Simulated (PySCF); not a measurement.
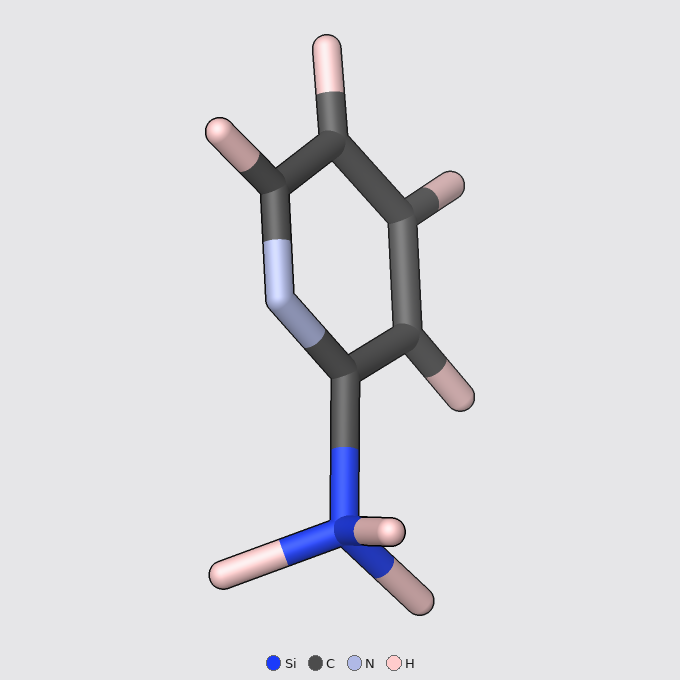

The computed structure is the end point of a GFN2-xTB optimisation. No frequency run is at hand to confirm it as a minimum.

Give the structural formula.

SMILES: [SiH3]c1ccccn1

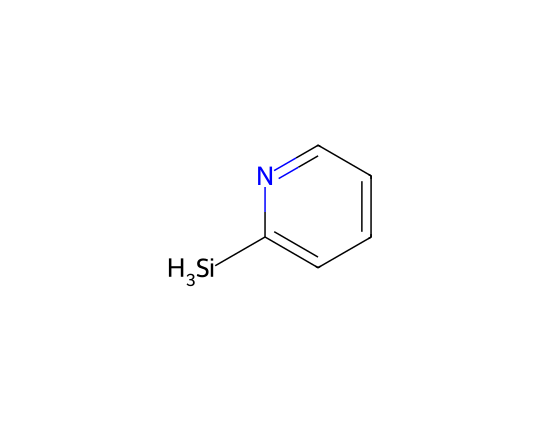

Timing: the TDDFT PBE0/def2-SVPD run behind this (14 atoms in its input) needed 23 s of wall time on one thread (processor not recorded).
